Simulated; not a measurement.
Geometry relaxation, with input and output: SnO (part 1 of 2)

- system: SnO (slab, 4 atoms in the cell)
- method: DFT PBE+D3(BJ), scalar-relativistic, plane waves, PAW, no spin polarisation

It belongs to a series of runs on one base structure; here: sheet relaxed with its cell in the plane.

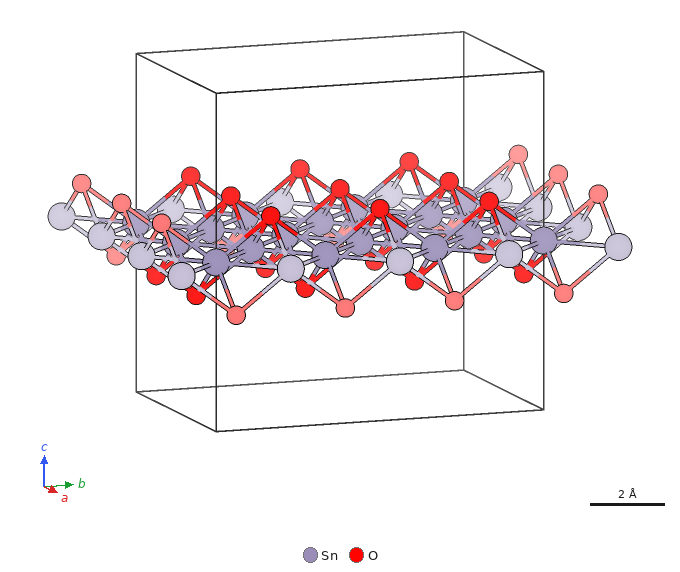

Figure 1. The input geometry (ball-and-stick view of the 2 × 3 repeat of the cell, with the vacuum cut short, seen slightly off an axis; neighbours outside the cell are drawn fainter). An atom can appear more than once, as a periodic image. Near neighbours in the periodic cell (some may lie outside the picture): Sn has 4 O at 1.98 Å and 4 Sn at 2.24 Å; O has 4 Sn at 1.98 Å.

**Input**
```yaml
crystal:
  lattice:
    - [3.1688, 0.0, 0.0]
    - [0.0, 3.1688, 0.0]
    - [0.0, 0.0, 19.3765998815]
  atoms:
    - { symbol: Sn, position: [0.0, 0.0, 0.5] }
    - { symbol: Sn, position: [0.5, 0.5, 0.5] }
    - { symbol: O, position: [0.0, 0.5, 0.5613265458] }
    - { symbol: O, position: [0.5, 0.0, 0.4386734542] }
basis:
  ecutwfc: 420.0
  fft_grid_basis: typed
kpoints:
  mp_grid: { grid: [10, 10, 1] }
hamiltonian:
  xc: pbe
  dispersion: d3bj
  pseudopotentials: { kind: paw }
scf:
  occupations: { method: gaussian, width: 0.05 }
output:
  forces: true
  eigenvalues: true
  stress: true
efield:
  axis: 3
  dipole_correction: true
  ramp_width: 0.04
relax:
  adjacent_minimum: "off"
  f_tol: 0.02
  max_steps: 60
  cell: { fix: [c, alpha, beta], stress_tol: 0.05 }
```

Hardware: 4 threads of Arm Neoverse V2, 24 GiB of memory available, shared host.

Launched with:
```bash
dft run input.yaml --threads 4 --pin off --max-ram 8847MiB --backend cpu --events-out ev --progress --plain --runs-dir out
```

**Log**
```
Engine: dft, aarch64-unknown-linux-gnu
Pseudopotentials: kind: paw
Pseudopotential: Sn, paw, valence charge 14, recommended cutoff 420 eV (normal), Sn.paw
Pseudopotential: O, paw, valence charge 6, recommended cutoff 420 eV (normal), O.paw
Functional definition: PBE
  parameter kappa = 0.804
  parameter beta = 0.06672455060314922
  exchange = pbe_x(kappa = kappa, mu = beta*pi^2/3)
  correlation = pbe_c(beta = beta)
Crystal: 4 atoms, lattice volume = 194.566 Å³
Basis set: ecut = 420 eV, 3817 PW (Γ), exchange–correlation on 48×48×270 points (8 copies of the dense FFT grid, shifted against one another)
Bands: 24, of which v1, the nominal top of the filled ones, is band 20 counted from 1 (19 counted from 0)
Symmetry: 8 space group operations
k-points: 21 of 100
Non-local potential: Sn, projectors of the file, l = 0: 2, l = 1: 2, l = 2: 2, l = 3: 2
Non-local potential: O, projectors of the file, l = 0: 2, l = 1: 2, l = 2: 1
PAW form: soft (Blöchl's): semilocal exchange-correlation on the pseudo side does not see the compensation charge
PAW one-centre angular grid: Sn, 590 points (default); XC on 64 Gauss nodes
PAW one-centre angular grid: O, 110 points (default); XC on 64 Gauss nodes
Initial density: superposition of atomic densities (neutral atoms: chi_scale 0, normalization atom), corrected by the library's trained network
Initial wavefunctions: pseudopotential atomic-orbital guess
Functional: x = pbe(κ = 0.804, μ = 0.2195149727645171), c = pbe(β = 0.06672455060314922)
SCF iter   1: F=—  HF=-13163.028750 eV  |F-HF|=—  |Δ(HF+E_count)|=         —  Δρ=8.98e-3  dr2=2.37e-1  ethr=1.77e-3  p=0.000 e·Å  D=1.10e-13 V/Å  ΔV_dip=-0.00 eV  dr2_dipole=4.33e-9  V_vac-E_F(+/−)=2.65/2.65 eV  ⟨swp⟩=11.2  Hψ=3781  notcnv=0
efield: sawtooth ramp at fractional position 0.9800 (placed from the atoms, in the widest stretch of the axis that holds none; the zero of the levels goes with the place), width 0.0400; the density the first Hamiltonian is built on has a dipole p = 0.000 e·Å; the dipole correction subtracts the counter field D = 1.10e-13 V/Å, which shifts the + side's vacuum level by -0.00 eV against the − side's; the planar-averaged density in the ramp window peaks in size at 2.9e-5 e/Å³
preconditioner: auto → Resta (q_TF=auto, 2.096 Å⁻¹)  ε∞=1.7  [insulator: Δε(μ)=0.189 eV  Ē_g=20.389 eV  σ=0.050 eV  W_gap=0.99  n_scr=32 (ndim 8)  ℏωp=16.8 eV  f_vac=0.737  D(μ)=0.05/eV (n_scr^D=0)  ε∞_Penn≈1.7  vacuum switching on, ρ_ref=3.0e-2 e/Å³]
SCF iter   2: F=—  HF=-13162.951641 eV  |F-HF|=—  |Δ(HF+E_count)|=   7.71e-2  Δρ=4.28e-3  dr2=5.34e-2  ethr=5.94e-4  p=-0.000 e·Å  D=-2.82e-5 V/Å  ΔV_dip=0.00 eV  dr2_dipole=1.61e-8  V_vac-E_F(+/−)=3.37/3.37 eV  ⟨swp⟩=4.4  Hψ=1336  notcnv=0
SCF iter   3: F=—  HF=-13162.947578 eV  |F-HF|=—  |Δ(HF+E_count)|=   4.06e-3  Δρ=2.51e-3  dr2=1.50e-2  ethr=1.34e-4  p=0.000 e·Å  D=2.73e-5 V/Å  ΔV_dip=-0.00 eV  dr2_dipole=2.96e-8  V_vac-E_F(+/−)=3.75/3.75 eV  ⟨swp⟩=3.9  Hψ=1087  notcnv=0
SCF iter   4: F=—  HF=-13162.960887 eV  |F-HF|=—  |Δ(HF+E_count)|=   1.33e-2  Δρ=2.74e-4  dr2=4.08e-4  ethr=3.76e-5  p=-0.000 e·Å  D=-6.15e-5 V/Å  ΔV_dip=0.00 eV  dr2_dipole=1.15e-7  V_vac-E_F(+/−)=4.05/4.05 eV  ⟨swp⟩=5.4  Hψ=1402  notcnv=0
SCF iter   5: F=—  HF=-13162.960880 eV  |F-HF|=—  |Δ(HF+E_count)|=   7.29e-6  Δρ=1.45e-4  dr2=3.14e-5  ethr=1.02e-6  p=0.000 e·Å  D=1.01e-4 V/Å  ΔV_dip=-0.00 eV  dr2_dipole=3.35e-7  V_vac-E_F(+/−)=4.13/4.13 eV  ⟨swp⟩=3.0  Hψ=1134  notcnv=0
SCF iter   6: F=—  HF=-13162.960941 eV  |F-HF|=—  |Δ(HF+E_count)|=   6.14e-5  Δρ=1.22e-4  dr2=6.56e-5  ethr=7.85e-8  p=-0.001 e·Å  D=-4.89e-4 V/Å  ΔV_dip=0.01 eV  dr2_dipole=8.34e-6  V_vac-E_F(+/−)=4.14/4.13 eV  ⟨swp⟩=3.0  Hψ=1042  notcnv=0
SCF iter   7: F=—  HF=-13162.960932 eV  |F-HF|=—  |Δ(HF+E_count)|=   8.78e-6  Δρ=2.80e-5  dr2=2.46e-6  ethr=7.85e-8  p=0.000 e·Å  D=8.11e-5 V/Å  ΔV_dip=-0.00 eV  dr2_dipole=2.41e-7  V_vac-E_F(+/−)=4.14/4.14 eV  ⟨swp⟩=3.1  Hψ=1027  notcnv=0
iter 8 did not close the SCF: its close was put off until two iterations running show no level that it waits for move by more than its bar (scf_convergence_deferred on its scf_iter line)
SCF iter   8: F=-13162.960932 eV  HF=-13162.960932 eV  |F-HF|=1.37e-8  |Δ(HF+E_count)|=   2.94e-8  Δρ=4.25e-6  dr2=2.52e-8  ethr=2.50e-10  p=0.000 e·Å  D=7.19e-6 V/Å  ΔV_dip=-0.00 eV  dr2_dipole=6.44e-10  V_vac-E_F(+/−)=4.13/4.13 eV  ⟨swp⟩=12.8  Hψ=4085  notcnv=0
iter 9 did not close the SCF: its close was put off until two iterations running show no level that it waits for move by more than its bar (scf_convergence_deferred on its scf_iter line)
SCF iter   9: F=-13162.960932 eV  HF=-13162.960932 eV  |F-HF|=2.24e-10  |Δ(HF+E_count)|=   2.70e-8  Δρ=6.40e-7  dr2=7.63e-10  ethr=6.31e-11  p=0.000 e·Å  D=1.88e-7 V/Å  ΔV_dip=-0.00 eV  dr2_dipole=1.14e-11  V_vac-E_F(+/−)=4.13/4.13 eV  ⟨swp⟩=5.1  Hψ=2541  notcnv=0
SCF iter  10: F=-13162.960932 eV  HF=-13162.960932 eV  |F-HF|=4.18e-11  |Δ(HF+E_count)|=  5.75e-10  Δρ=2.90e-7  dr2=1.30e-10  ethr=1.91e-12  p=-0.000 e·Å  D=-7.03e-7 V/Å  ΔV_dip=0.00 eV  dr2_dipole=1.90e-12  V_vac-E_F(+/−)=4.13/4.13 eV  ⟨swp⟩=2.2  Hψ=1687  notcnv=0
SCF 1 converged in 10 iterations: F = -13162.960932 eV  dr2 = 1.30e-10
  greatest PAW one-centre occupation: 0.995 electrons in one spin orbital (limit 2), on the Sn atom at site 1 (counted from 0), in its partial waves of l = 2
relax step   1: F+E_penalty+E_count = -13162.96093216 eV  Δ(F+E_penalty+E_count) = +0.000e0 eV  max|allowed force component| = 1.109e1 eV/Å  Δτ_max = 0.0000 Å  P = +45.488 GPa  Ω = 194.566 Å³  fix = [c, alpha, beta]  reactions: c +21.698 GPa  (10 SCF iters, dr2 threshold 1.00e-7 eV, accepted)
Crystal: 4 atoms, lattice volume = 213.983 Å³
Basis set: ecut = 420 eV, 4209 PW (Γ), exchange–correlation on 48×48×270 points (8 copies of the dense FFT grid, shifted against one another)
Initial density: handed on by an earlier stage of this run
Initial wavefunctions: those handed on with the density
iter 1 solved again at ethr=1.39e-3 eV; its pass at ethr=3.10e-3 eV (dr2=5.55e-1 eV) is discarded
SCF iter   1: F=—  HF=-13170.334337 eV  |F-HF|=—  |Δ(HF+E_count)|=         —  Δρ=1.78e-2  dr2=5.63e-1  ethr=1.39e-3  p=-0.000 e·Å  D=-7.03e-7 V/Å  ΔV_dip=0.00 eV  dr2_dipole=5.70e-12  V_vac-E_F(+/−)=4.19/4.19 eV  ⟨swp⟩=1.0  Hψ=3777  notcnv=0
efield: sawtooth ramp at fractional position 0.9800 (handed on by an earlier solve), width 0.0400; the density the first Hamiltonian is built on has a dipole p = -0.000 e·Å; the dipole correction subtracts the counter field D = -7.03e-7 V/Å, which shifts the + side's vacuum level by +0.00 eV against the − side's; the planar-averaged density in the ramp window peaks in size at 2.6e-7 e/Å³
preconditioner: auto → LDOS  [insulator: Δε(μ)=0.070 eV  Ē_g=19.493 eV  σ=0.050 eV  W_gap=0.68  n_scr=32 (ndim 8)  ℏωp=16.1 eV  f_vac=0.738  D(μ)=1.13/eV (n_scr^D=6)  ε∞_Penn≈1.7  β→1.0]
SCF iter   2: F=—  HF=-13170.230534 eV  |F-HF|=—  |Δ(HF+E_count)|=   1.04e-1  Δρ=1.00e-2  dr2=1.94e-1  ethr=1.39e-3  p=0.000 e·Å  D=3.76e-7 V/Å  ΔV_dip=-0.00 eV  dr2_dipole=9.21e-12  V_vac-E_F(+/−)=5.83/5.83 eV  ⟨swp⟩=4.1  Hψ=1276  notcnv=0
SCF iter   3: F=—  HF=-13170.158784 eV  |F-HF|=—  |Δ(HF+E_count)|=   7.18e-2  Δρ=9.62e-4  dr2=9.18e-4  ethr=4.86e-4  p=-0.000 e·Å  D=-2.05e-8 V/Å  ΔV_dip=0.00 eV  dr2_dipole=7.83e-12  V_vac-E_F(+/−)=5.24/5.24 eV  ⟨swp⟩=3.1  Hψ=972  notcnv=0
SCF iter   4: F=—  HF=-13170.159368 eV  |F-HF|=—  |Δ(HF+E_count)|=   5.83e-4  Δρ=3.01e-4  dr2=1.28e-4  ethr=2.29e-6  p=0.000 e·Å  D=9.48e-7 V/Å  ΔV_dip=-0.00 eV  dr2_dipole=3.33e-12  V_vac-E_F(+/−)=5.21/5.22 eV  ⟨swp⟩=3.2  Hψ=1170  notcnv=0
SCF iter   5: F=—  HF=-13170.159401 eV  |F-HF|=—  |Δ(HF+E_count)|=   3.32e-5  Δρ=9.94e-5  dr2=1.44e-5  ethr=3.19e-7  p=-0.000 e·Å  D=-7.26e-7 V/Å  ΔV_dip=0.00 eV  dr2_dipole=2.46e-13  V_vac-E_F(+/−)=5.23/5.23 eV  ⟨swp⟩=3.5  Hψ=1151  notcnv=0
SCF iter   6: F=—  HF=-13170.159400 eV  |F-HF|=—  |Δ(HF+E_count)|=   1.03e-6  Δρ=4.07e-5  dr2=2.59e-6  ethr=3.61e-8  p=-0.000 e·Å  D=-2.67e-8 V/Å  ΔV_dip=0.00 eV  dr2_dipole=3.84e-13  V_vac-E_F(+/−)=5.23/5.23 eV  ⟨swp⟩=3.0  Hψ=933  notcnv=0
SCF iter   7: F=-13170.159399 eV  HF=-13170.159399 eV  |F-HF|=2.48e-8  |Δ(HF+E_count)|=   4.18e-7  Δρ=9.29e-6  dr2=1.33e-7  ethr=1.00e-9  p=0.000 e·Å  D=1.03e-7 V/Å  ΔV_dip=-0.00 eV  dr2_dipole=3.81e-13  V_vac-E_F(+/−)=5.23/5.23 eV  ⟨swp⟩=7.7  Hψ=3286  notcnv=0
the search or the solves at the SCF's close seem to have found levels that the self-consistency loop had missed (the run counts 1). By its estimate they hold under 1e-12 electrons; where the run keeps them, the occupations were computed again with them
SCF 2 converged in 7 iterations: F = -13170.159399 eV  dr2 = 1.33e-7
  greatest PAW one-centre occupation: 0.993 electrons in one spin orbital (limit 2), on the Sn atom at site 1 (counted from 0), in its partial waves of l = 2
relax step   2: F+E_penalty+E_count = -13170.15939942 eV  Δ(F+E_penalty+E_count) = -7.198e0 eV  max|allowed force component| = 5.041e0 eV/Å  Δτ_max = 0.1231 Å  P = +24.870 GPa  Ω = 213.983 Å³  energy of the carried Pulay correction = -2.773e-2 eV  fix = [c, alpha, beta]  reactions: c +9.789 GPa  (7 SCF iters, dr2 threshold 4.00e-7 eV, accepted)
[... from here on the SCF iterations and repeated set-up lines of each step are left out, up to the last step ...]
SCF 3 converged in 6 iterations: F = -13173.819695 eV  dr2 = 3.88e-7
relax step   3: F+E_penalty+E_count = -13173.81969476 eV  Δ(F+E_penalty+E_count) = -3.660e0 eV  max|allowed force component| = 2.098e0 eV/Å  Δτ_max = 0.0674 Å  P = +13.693 GPa  Ω = 234.621 Å³  energy of the carried Pulay correction = -5.447e-2 eV  fix = [c, alpha, beta]  reactions: c +3.683 GPa  (6 SCF iters, dr2 threshold 4.00e-7 eV, accepted)
SCF 4 converged in 7 iterations: F = -13175.771023 eV  dr2 = 4.33e-8
relax step   4: F+E_penalty+E_count = -13175.77102254 eV  Δ(F+E_penalty+E_count) = -1.951e0 eV  max|allowed force component| = 6.510e-1 eV/Å  Δτ_max = 0.0232 Å  P = +7.207 GPa  Ω = 256.014 Å³  energy of the carried Pulay correction = -7.963e-2 eV  fix = [c, alpha, beta]  reactions: c +0.679 GPa  (7 SCF iters, dr2 threshold 4.00e-7 eV, accepted)
SCF 5 converged in 6 iterations: F = -13176.858200 eV  dr2 = 2.25e-7
relax step   5: F+E_penalty+E_count = -13176.85819999 eV  Δ(F+E_penalty+E_count) = -1.087e0 eV  max|allowed force component| = 3.345e-1 eV/Å  Δτ_max = 0.0191 Å  P = +3.301 GPa  Ω = 278.382 Å³  energy of the carried Pulay correction = -1.036e-1 eV  fix = [c, alpha, beta]  reactions: c -1.263 GPa  (6 SCF iters, dr2 threshold 4.00e-7 eV, accepted)
SCF 6 converged in 6 iterations: F = -13177.474535 eV  dr2 = 1.99e-7
relax step   6: F+E_penalty+E_count = -13177.47453516 eV  Δ(F+E_penalty+E_count) = -6.163e-1 eV  max|allowed force component| = 2.933e-1 eV/Å  Δτ_max = 0.1406 Å  P = +0.695 GPa  Ω = 302.141 Å³  energy of the carried Pulay correction = -1.267e-1 eV  fix = [c, alpha, beta]  reactions: c -1.503 GPa  (6 SCF iters, dr2 threshold 4.00e-7 eV, accepted)
SCF 7 converged in 6 iterations: F = -13177.572849 eV  dr2 = 3.80e-8
relax step   7: F+E_penalty+E_count = -13177.57284886 eV  Δ(F+E_penalty+E_count) = -9.831e-2 eV  max|allowed force component| = 1.802e-1 eV/Å  Δτ_max = 0.1137 Å  P = -0.934 GPa  Ω = 317.826 Å³  energy of the carried Pulay correction = -1.408e-1 eV  fix = [c, alpha, beta]  reactions: c -1.614 GPa  (6 SCF iters, dr2 threshold 4.00e-7 eV, accepted)
SCF 8 converged in 4 iterations: F = -13177.579643 eV  dr2 = 1.95e-7
relax step   8: F+E_penalty+E_count = -13177.57964286 eV  Δ(F+E_penalty+E_count) = -6.794e-3 eV  max|allowed force component| = 8.461e-2 eV/Å  Δτ_max = 0.0088 Å  P = -0.608 GPa  Ω = 316.466 Å³  energy of the carried Pulay correction = -1.396e-1 eV  fix = [c, alpha, beta]  reactions: c -1.472 GPa  (4 SCF iters, dr2 threshold 4.00e-7 eV, accepted)
SCF 9 converged in 4 iterations: F = -13177.581035 eV  dr2 = 3.01e-8
relax step   9: F+E_penalty+E_count = -13177.58103488 eV  Δ(F+E_penalty+E_count) = -1.392e-3 eV  max|allowed force component| = 3.283e-3 eV/Å  Δτ_max = 0.0138 Å  P = -0.448 GPa  Ω = 316.341 Å³  energy of the carried Pulay correction = -1.395e-1 eV  fix = [c, alpha, beta]  reactions: c -1.372 GPa  (4 SCF iters, dr2 threshold 4.00e-7 eV, accepted)
SCF 10 converged in 10 iterations: F = -13179.108257 eV  dr2 = 1.91e-12
relax step  10: F+E_penalty+E_count = -13179.10825730 eV  Δ(F+E_penalty+E_count) = -1.527e0 eV  max|allowed force component| = 8.938e-2 eV/Å  Δτ_max = 0.0000 Å  P = +3.877 GPa  Ω = 316.341 Å³  fix = [c, alpha, beta]  reactions: c +0.098 GPa  stress off target by 5.77e0 GPa on what of the cell is left free  SCF on the basis re-selected at this cell (its energy is not comparable with the rows above)  (10 SCF iters)
SCF 11 converged in 7 iterations: F = -13179.847897 eV  dr2 = 1.12e-8
relax step  11: F+E_penalty+E_count = -13179.84789688 eV  Δ(F+E_penalty+E_count) = -7.396e-1 eV  max|allowed force component| = 5.616e-2 eV/Å  Δτ_max = 0.1517 Å  P = +2.789 GPa  Ω = 341.637 Å³  energy of the carried Pulay correction = -2.058e-2 eV  fix = [c, alpha, beta]  reactions: c +0.082 GPa  (7 SCF iters, dr2 threshold 4.00e-7 eV, accepted)
SCF 12 converged in 8 iterations: F = -13180.333393 eV  dr2 = 5.50e-9
relax step  12: F+E_penalty+E_count = -13180.33339345 eV  Δ(F+E_penalty+E_count) = -4.855e-1 eV  max|allowed force component| = 1.787e-1 eV/Å  Δτ_max = 0.1030 Å  P = +1.452 GPa  Ω = 367.223 Å³  energy of the carried Pulay correction = -5.301e-2 eV  fix = [c, alpha, beta]  reactions: c -0.120 GPa  (8 SCF iters, dr2 threshold 4.00e-7 eV, accepted)
SCF 13 converged in 10 iterations: F = -13180.617715 eV  dr2 = 5.11e-11
relax step  13: F+E_penalty+E_count = -13180.61771478 eV  Δ(F+E_penalty+E_count) = -2.843e-1 eV  max|allowed force component| = 2.185e-1 eV/Å  Δτ_max = 0.1521 Å  P = +0.469 GPa  Ω = 393.863 Å³  energy of the carried Pulay correction = -8.518e-2 eV  fix = [c, alpha, beta]  reactions: c -0.208 GPa  (10 SCF iters, dr2 threshold 4.00e-7 eV, accepted)
SCF 14 converged in 6 iterations: F = -13180.674970 eV  dr2 = 1.30e-7
relax step  14: F+E_penalty+E_count = -13180.67496984 eV  Δ(F+E_penalty+E_count) = -5.726e-2 eV  max|allowed force component| = 1.057e-1 eV/Å  Δτ_max = 0.1932 Å  P = -0.439 GPa  Ω = 420.116 Å³  energy of the carried Pulay correction = -1.135e-1 eV  fix = [c, alpha, beta]  reactions: c -0.236 GPa  (6 SCF iters, dr2 threshold 4.00e-7 eV, accepted)
SCF 15 converged in 5 iterations: F = -13180.688903 eV  dr2 = 3.48e-8
relax step  15: F+E_penalty+E_count = -13180.68890301 eV  Δ(F+E_penalty+E_count) = -1.393e-2 eV  max|allowed force component| = 1.560e-2 eV/Å  Δτ_max = 0.0258 Å  P = -0.174 GPa  Ω = 416.781 Å³  energy of the carried Pulay correction = -1.101e-1 eV  fix = [c, alpha, beta]  reactions: c -0.185 GPa  (5 SCF iters, dr2 threshold 4.00e-7 eV, accepted)
SCF 16 converged in 5 iterations: F = -13180.692356 eV  dr2 = 6.59e-9
relax step  16: F+E_penalty+E_count = -13180.69235556 eV  Δ(F+E_penalty+E_count) = -3.453e-3 eV  max|allowed force component| = 1.376e-3 eV/Å  Δτ_max = 0.0052 Å  P = -0.055 GPa  Ω = 414.528 Å³  energy of the carried Pulay correction = -1.077e-1 eV  fix = [c, alpha, beta]  reactions: c -0.168 GPa  (5 SCF iters, dr2 threshold 7.16e-8 eV, accepted)
SCF 17 converged in 9 iterations: F = -13180.946817 eV  dr2 = 5.56e-12
relax step  17: F+E_penalty+E_count = -13180.94681718 eV  Δ(F+E_penalty+E_count) = -2.545e-1 eV  max|allowed force component| = 1.029e-2 eV/Å  Δτ_max = 0.0000 Å  P = +0.495 GPa  Ω = 414.528 Å³  fix = [c, alpha, beta]  reactions: c -0.005 GPa  stress off target by 7.44e-1 GPa on what of the cell is left free  SCF on the basis re-selected at this cell (its energy is not comparable with the rows above)  (9 SCF iters)
SCF 18 converged in 6 iterations: F = -13180.979484 eV  dr2 = 8.67e-8
relax step  18: F+E_penalty+E_count = -13180.97948359 eV  Δ(F+E_penalty+E_count) = -3.267e-2 eV  max|allowed force component| = 1.515e-2 eV/Å  Δτ_max = 0.0794 Å  P = +0.128 GPa  Ω = 427.051 Å³  energy of the carried Pulay correction = -5.775e-3 eV  fix = [c, alpha, beta]  reactions: c +0.002 GPa  (6 SCF iters, dr2 threshold 4.00e-7 eV, accepted)
SCF 19 converged in 6 iterations: F = -13180.980328 eV  dr2 = 1.95e-8
relax step  19: F+E_penalty+E_count = -13180.98032837 eV  Δ(F+E_penalty+E_count) = -8.448e-4 eV  max|allowed force component| = 3.557e-3 eV/Å  Δτ_max = 0.0494 Å  P = +0.005 GPa  Ω = 432.356 Å³  energy of the carried Pulay correction = -8.651e-3 eV  fix = [c, alpha, beta]  reactions: c +0.011 GPa  (6 SCF iters, dr2 threshold 9.06e-8 eV, accepted)
iter 1 solved again at ethr=2.28e-7 eV; its pass at ethr=3.10e-3 eV (dr2=9.13e-5 eV) is discarded
SCF iter   1: F=—  HF=-13180.988265 eV  |F-HF|=—  |Δ(HF+E_count)|=         —  Δρ=1.42e-4  dr2=1.56e-5  ethr=2.28e-7  p=0.000 e·Å  D=9.76e-7 V/Å  ΔV_dip=-0.00 eV  dr2_dipole=5.76e-11  V_vac-E_F(+/−)=3.01/3.01 eV  ⟨swp⟩=4.7  Hψ=4182  notcnv=0
efield: sawtooth ramp at fractional position 0.9800 (handed on by an earlier solve), width 0.0400; the density the first Hamiltonian is built on has a dipole p = 0.000 e·Å; the dipole correction subtracts the counter field D = 9.76e-7 V/Å, which shifts the + side's vacuum level by -0.00 eV against the − side's; the planar-averaged density in the ramp window peaks in size at 5.6e-7 e/Å³
preconditioner: auto → LDOS  [insulator: Δε(μ)=0.069 eV  Ē_g=16.300 eV  σ=0.050 eV  W_gap=0.66  n_scr=38 (ndim 8)  ℏωp=11.3 eV  f_vac=0.767  D(μ)=0.78/eV (n_scr^D=2)  ε∞_Penn≈1.5  β→1.0]
SCF iter   2: F=—  HF=-13180.989397 eV  |F-HF|=—  |Δ(HF+E_count)|=   1.13e-3  Δρ=1.04e-4  dr2=4.10e-5  ethr=3.89e-8  p=-0.000 e·Å  D=-1.23e-6 V/Å  ΔV_dip=0.00 eV  dr2_dipole=2.39e-10  V_vac-E_F(+/−)=3.01/3.01 eV  ⟨swp⟩=2.8  Hψ=993  notcnv=0
SCF iter   3: F=—  HF=-13180.989395 eV  |F-HF|=—  |Δ(HF+E_count)|=   2.69e-6  Δρ=2.14e-5  dr2=2.05e-6  ethr=3.89e-8  p=0.000 e·Å  D=1.02e-6 V/Å  ΔV_dip=-0.00 eV  dr2_dipole=7.53e-11  V_vac-E_F(+/−)=3.01/3.01 eV  ⟨swp⟩=2.0  Hψ=734  notcnv=0
SCF iter   4: F=—  HF=-13180.989447 eV  |F-HF|=—  |Δ(HF+E_count)|=   5.26e-5  Δρ=3.12e-6  dr2=4.45e-8  ethr=5.12e-9  p=-0.000 e·Å  D=-3.85e-7 V/Å  ΔV_dip=0.00 eV  dr2_dipole=4.63e-11  V_vac-E_F(+/−)=3.01/3.01 eV  ⟨swp⟩=2.0  Hψ=627  notcnv=0
SCF iter   5: F=—  HF=-13180.989447 eV  |F-HF|=—  |Δ(HF+E_count)|=   5.58e-8  Δρ=4.42e-7  dr2=1.23e-9  ethr=1.11e-10  p=0.000 e·Å  D=1.04e-6 V/Å  ΔV_dip=-0.00 eV  dr2_dipole=8.40e-11  V_vac-E_F(+/−)=3.01/3.01 eV  ⟨swp⟩=2.9  Hψ=1002  notcnv=0
SCF iter   6: F=—  HF=-13180.989447 eV  |F-HF|=—  |Δ(HF+E_count)|=   8.25e-9  Δρ=2.15e-7  dr2=6.05e-10  ethr=3.08e-12  p=-0.000 e·Å  D=-4.85e-7 V/Å  ΔV_dip=0.00 eV  dr2_dipole=6.59e-11  V_vac-E_F(+/−)=3.01/3.01 eV  ⟨swp⟩=2.0  Hψ=926  notcnv=0
SCF iter   7: F=-13180.989447 eV  HF=-13180.989447 eV  |F-HF|=2.96e-10  |Δ(HF+E_count)|=  1.07e-10  Δρ=3.85e-8  dr2=9.20e-12  ethr=1.00e-12  p=0.000 e·Å  D=1.63e-7 V/Å  ΔV_dip=-0.00 eV  dr2_dipole=7.10e-13  V_vac-E_F(+/−)=3.01/3.01 eV  ⟨swp⟩=5.2  Hψ=2368  notcnv=0
SCF 20 converged in 7 iterations: F = -13180.989447 eV  dr2 = 9.20e-12
relax step  20: F+E_penalty+E_count = -13180.98944729 eV  Δ(F+E_penalty+E_count) = -9.119e-3 eV  max|allowed force component| = 2.707e-3 eV/Å  Δτ_max = 0.0000 Å  P = +0.006 GPa  Ω = 432.356 Å³  fix = [c, alpha, beta]  reactions: c -0.000 GPa  stress off target by 8.84e-3 GPa on what of the cell is left free  SCF on the basis re-selected at this cell (its energy is not comparable with the rows above)  (7 SCF iters)
```

Timing: the run behind this (4 atoms in its input) needed 73 s of wall time on 4 threads of Arm Neoverse V2. The machine was shared with other jobs. The program was a development build.
